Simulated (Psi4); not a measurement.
**Interaction calculation of CH2AlClFN (part 1 of 2)**

CH2AlClFN, SMILES N#[C][AlH2].FCl, computed with B97-D3(BJ)/cc-pVDZ, RKS (Psi4 1.11).

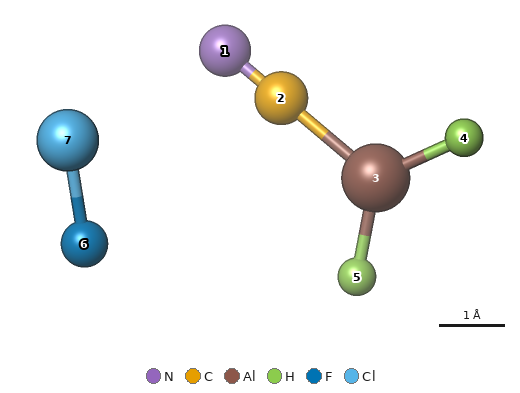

*The structure (ball-and-stick view, seen on its broad side; atoms are numbered from 1 in the order of the input). Sticks mark near contacts.*

Bond lengths as drawn: Al–C 1.94 Å, Al–H 1.57 Å, Cl–F 1.68 Å and C–N 1.15 Å.

**Input (calc.inp)**
```
memory 1.6 GB

molecule {
  0 1
  N      1.372320    -1.331260     1.402480
  C      0.704220    -0.683260     0.720080
  Al    -0.417180     0.404740    -0.426320
  H     -1.639680    -0.308160    -1.111920
  H     -0.019680     1.917940    -0.584320
  --
  0 1
  F      2.215710     1.942450     3.046840
  Cl     1.983000     0.444780     3.776760
  symmetry c1
  no_reorient
  no_com
}

set {
  basis     cc-pVDZ
  reference rks
}

result, w = energy('b97-d3bj', bsse_type='cp', return_wfn=True)
```

Launch command:
```bash
psi4 -i calc.inp -o calc.out -n 1
```

**The program's output**
```
Psi4 1.11 release

  //>>>>>>>>>>>>>>>>>>>>>>>>>>>>>>>>>>>//
  //   ManyBody Setup: N-Body Levels 2 //
  //<<<<<<<<<<<<<<<<<<<<<<<<<<<<<<<<<<<//

    Model chemistry "(auto)" (§A):          3
        Number of 1-body computations:      2 (nocp: 0, cp: 2, vmfc_compute: 0)
        Number of 2-body computations:      1 (nocp: 0, cp: 1, vmfc_compute: 0)

    -----------------------------------------------------------------------
                               Psi4 1.11 release

    h
    h
    h

    -----------------------------------------------------------------------

    Memory:     1.5 GiB
    Threads:    1
                ecpint, einsums, f̶o̶r̶t̶e̶, gauxc, gcp, g̶d̶m̶a̶, geometric, g̶p̶u̶_̶d̶f̶c̶c̶,
                i̶n̶t̶e̶g̶r̶a̶t̶o̶r̶x̶x̶, i̶p̶i̶, libefp, m̶d̶i̶, m̶p̶2̶d̶, m̶r̶c̶c̶, ooo,
                o̶p̶e̶n̶f̶e̶r̶m̶i̶o̶n̶p̶s̶i̶4̶, pcmsolver, p̶s̶i̶4̶f̶o̶c̶k̶c̶i̶, p̶s̶i̶x̶a̶s̶,
                p̶y̶e̶i̶n̶s̶u̶m̶s̶, r̶e̶s̶p̶, s̶i̶m̶i̶n̶t̶, s̶n̶s̶m̶p̶2̶,
                v̶2̶r̶d̶m̶_̶c̶a̶s̶s̶c̶f̶

   => Loading Basis Set <=

    Name: CC-PVDZ
    Role: ORBITAL
    Keyword: BASIS

   => B97-D3BJ: Empirical Dispersion <=

        s6 =       1.000000
        s8 =       2.260900
        a1 =       0.554500
        a2 =       3.229700

         ---------------------------------------------------------
                                   SCF
                              RKS Reference
                        1 Threads,   1525 MiB Core
         ---------------------------------------------------------

  ==> Geometry <==

    Molecular point group: c1
    Full point group: C1

    Geometry (in Bohr), charge = 0, multiplicity = 1:

       Center              X                  Y                   Z               Mass
    ------------   -----------------  -----------------  -----------------  -----------------
      Gh(N)           2.593308956488    -2.515716801777     2.650303096432    14.003074004430
      Gh(C)           1.330782932070    -1.291174272480     1.360753988420    12.000000000000
      Gh(AL)         -0.788355945019     0.764847752018    -0.805628041805    26.981538530000
      Gh(H)          -3.098546133391    -0.582338002821    -2.101224273419     1.007825032230
      Gh(H)          -0.037189810149     3.624381325061    -1.104204769627     1.007825032230
         F            4.187085073438     3.670698512396     5.757693148090    18.998403162730
         CL           3.747326906783     0.840512386081     7.137042041584    34.968852682000

  Running in c1 symmetry.

  Rotational constants: A =      0.16967  B =      0.01665  C =      0.01540 [cm^-1]
  Rotational constants: A =   5086.58693  B =    499.07239  C =    461.80979 [MHz]
  Nuclear repulsion =   48.128572923897096

  Charge       = 0
  Multiplicity = 1
  Electrons    = 26
  Nalpha       = 13
  Nbeta        = 13

  ==> Algorithm <==

  SCF Algorithm Type is DF.
  DIIS enabled.
  MOM disabled.
  Fractional occupation disabled.
  Guess Type is SAD.
  Energy threshold   = 1.00e-06
  Density threshold  = 1.00e-06
  Integral threshold = 1.00e-12

  ==> Primary Basis <==

  Basis Set: CC-PVDZ
    Blend: CC-PVDZ
    Number of shells: 40
    Number of basis functions: 88
    Number of Cartesian functions: 93
    Spherical Harmonics?: true
    Max angular momentum: 2

  ==> DFT Potential <==

   => LibXC <=

    Version 7.1.2

   => Composite Functional: B97-D3BJ <=

    B97-D3BJ GGA Exchange-Correlation Functional

    Deriv               =              1
    GGA                 =           TRUE
    Meta                =          FALSE

    Exchange Hybrid     =          FALSE
    MP2 Hybrid          =          FALSE

   => Exchange-Correlation Functionals <=

    1.0000       Becke 97-D

   => LibXC Density Thresholds  <==

    XC_GGA_XC_B97_D:  1.00E-14

   => Molecular Quadrature <=

    Radial Scheme          =       TREUTLER
    Pruning Scheme         =           NONE
    Nuclear Scheme         =       TREUTLER

    Blocking Scheme        =         OCTREE
    BS radius alpha        =              1
    Pruning alpha          =              1
    Radial Points          =             75
    Spherical Points       =            302
    Total Points           =         152741
    Total Blocks           =           1210
    Max Points             =            256
    Max Functions          =             88
    Weights Tolerance      =       1.00E-15

   => Loading Basis Set <=

    Name: (CC-PVDZ AUX)
    Role: JKFIT
    Keyword: DF_BASIS_SCF

  ==> Integral Setup <==

  DFHelper Memory: AOs need 0.030 GiB; user supplied 0.838 GiB.
  SCF_SUBTYPE=INCORE selected. In-core MEM_DF algorithm will be used.
  Using in-core AOs.

  ==> MemDFJK: Density-Fitted J/K Matrices <==

    J tasked:                   Yes
    K tasked:                    No
    wK tasked:                   No
    Memory [MiB]:               858
    Algorithm:                 Core
    Schwarz Cutoff:           1E-12
    Mask sparsity (%):       3.6157
    Fitting Condition:        1E-10

   => Auxiliary Basis Set <=

  Basis Set: (CC-PVDZ AUX)
    Blend: CC-PVDZ-JKFIT
    Number of shells: 162
    Number of basis functions: 480
    Number of Cartesian functions: 553
    Spherical Harmonics?: true
    Max angular momentum: 3

  Cached 100.0% of DFT collocation blocks in 0.279 [GiB].

  Minimum eigenvalue in the overlap matrix is 5.4966059816E-03.
  Reciprocal condition number of the overlap matrix is 1.4935328481E-03.
    Using symmetric orthogonalization.

  ==> Pre-Iterations <==

  SCF Guess: Superposition of Atomic Densities via on-the-fly atomic UHF (no occupation information).

   -------------------------
    Irrep   Nso     Nmo
   -------------------------
     A         88      88
   -------------------------
    Total      88      88
   -------------------------

  ==> Iterations <==

                           Total Energy        Delta E     RMS |[F,P]|

   @DF-RKS iter SAD:  -559.78811264319393   -5.59788e+02   0.00000e+00
   @DF-RKS iter   1:  -559.91788189884574   -1.29769e-01   3.00635e-03 DIIS/ADIIS
   @DF-RKS iter   2:  -559.85067668280067    6.72052e-02   5.67145e-03 DIIS/ADIIS
   @DF-RKS iter   3:  -559.93555477466964   -8.48781e-02   1.24225e-03 DIIS/ADIIS
   @DF-RKS iter   4:  -559.94146431735101   -5.90954e-03   1.64900e-04 DIIS/ADIIS
   @DF-RKS iter   5:  -559.94157886124890   -1.14544e-04   1.80236e-05 DIIS
   @DF-RKS iter   6:  -559.94158020989187   -1.34864e-06   4.07038e-06 DIIS
   @DF-RKS iter   7:  -559.94158027175251   -6.18606e-08   5.28207e-07 DIIS
  Energy and wave function converged.

  ==> Post-Iterations <==

   Electrons on quadrature grid:
      Ntotal   =   26.0000336757 ; deviation = 3.368e-05

    Orbital Energies [Eh]
    ---------------------

    Doubly Occupied:

       1A   -100.738810     2A    -24.307465     3A     -9.301201
       4A     -7.147548     5A     -7.124569     6A     -7.124520
       7A     -1.123138     8A     -0.763434     9A     -0.479902
      10A     -0.403301    11A     -0.402998    12A     -0.283430
      13A     -0.283251

    Virtual:

      14A     -0.167851    15A      0.057792    16A      0.107715
      17A      0.118658    18A      0.128679    19A      0.218252
      20A      0.292056    21A      0.316568    22A      0.366316
      23A      0.369457    24A      0.421219    25A      0.431266
      26A      0.470707    27A      0.502846    28A      0.511902
      29A      0.537339    30A      0.590243    31A      0.598134
      32A      0.600068    33A      0.616805    34A      0.619157
      35A      0.641834    36A      0.652051    37A      0.685930
      38A      0.703278    39A      0.760669    40A      0.788626
      41A      0.806725    42A      0.822257    43A      0.853383
      44A      0.885959    45A      0.931327    46A      1.093812
      47A      1.150592    48A      1.165521    49A      1.176446
      50A      1.673212    51A      1.707767    52A      1.776151
      53A      1.872083    54A      1.894631    55A      1.954630
      56A      1.965748    57A      1.994879    58A      2.068530
      59A      2.135721    60A      2.175428    61A      2.292158
      62A      2.298562    63A      2.482362    64A      2.557294
      65A      2.589873    66A      2.650789    67A      2.656627
      68A      2.918870    69A      2.921688    70A      3.102768
      71A      3.423611    72A      3.424049    73A      3.430591
      74A      3.430839    75A      3.556906    76A      3.595228
      77A      3.606674    78A      3.620482    79A      3.965488
      80A      4.355826    81A      4.386243    82A      6.451793
      83A     10.842690    84A     11.124517    85A     11.482089
      86A     18.166448    87A     25.156187    88A     88.291797

    Final Occupation by Irrep:
              A
    DOCC [    13 ]
    NA   [    13 ]
    NB   [    13 ]

  @DF-RKS Final Energy:  -559.94158027175251

   => Energetics <=

    Nuclear Repulsion Energy =             48.1285729238970958
    One-Electron Energy =                -870.3599426427093704
    Two-Electron Energy =                 300.9623756317079142
    DFT Exchange-Correlation Energy =     -38.6713814686693098
    Empirical Dispersion Energy =          -0.0012047159788358
    VV10 Nonlocal Energy =                  0.0000000000000000
    Total Energy =                       -559.9415802717525139

Computation Completed

Properties will be evaluated at   0.000000,   0.000000,   0.000000 [a0]

Properties computed using the SCF density matrix

 Multipole Moments:

 ------------------------------------------------------------------------------------
     Multipole            Electronic (a.u.)      Nuclear  (a.u.)        Total (a.u.)
 ------------------------------------------------------------------------------------

 L = 1.  Multiply by 2.5417464519 to convert [e a0] to [Debye]
 Dipole X            :       -101.4334138          101.3883231           -0.0450907
 Dipole Y            :        -47.6879014           47.3249972           -0.3629042
 Dipole Z            :       -172.9364343          173.1489530            0.2125187
 Magnitude           :                                                    0.4229620

 ------------------------------------------------------------------------------------

	total time  =          4 seconds =       0.07 minutes

    Psi4 run time: 0:00:03.98

    -----------------------------------------------------------------------
                               Psi4 1.11 release

    h
    h
    h
```

Time and hardware: the Psi4 run behind this (7 atoms in its input) took 15 s (wall time) on one thread of AMD EPYC 9B14 (Zen 4). The host was shared with other jobs.
